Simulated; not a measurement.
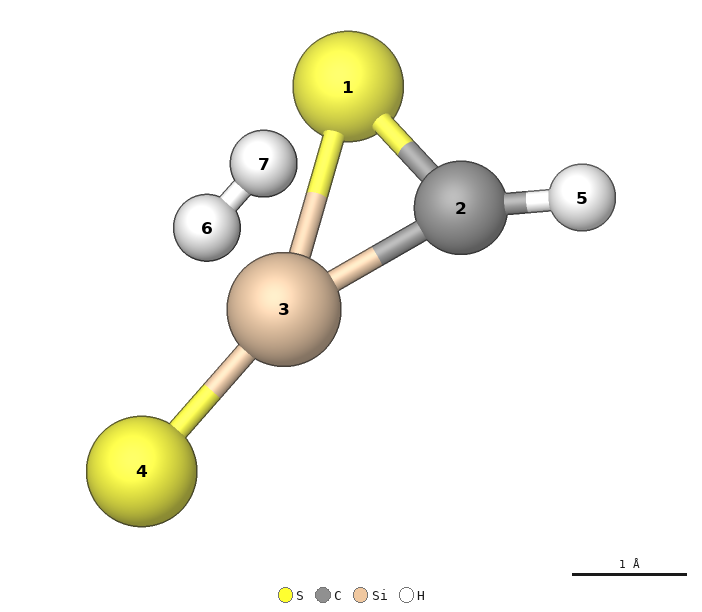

Numbered structure. Charge +1, singlet. The geometry was computed by an optimisation with PBE0-D4/def2-TZVP. No frequency run is at hand to confirm it as a minimum.

Estimate the angles C2–S1–Si3, S1–C2–Si3, S1–C2–H5, Si3–C2–H5, S1–Si3–C2, S1–Si3–S4, C2–Si3–S4.

| angle | degrees |
| --- | --- |
| C2–S1–Si3 | 53.3 |
| S1–C2–Si3 | 79.4 |
| S1–C2–H5 | 128.2 |
| Si3–C2–H5 | 152.4 |
| S1–Si3–C2 | 47.2 |
| S1–Si3–S4 | 146.9 |
| C2–Si3–S4 | 161.1 |

Time and hardware: the PBE-D4/def2-TZVPP run behind this (7 atoms in its input) needed 3.6 s (wall time) on 2 threads of Arm Neoverse V1. The host was shared, and the program was a development build.
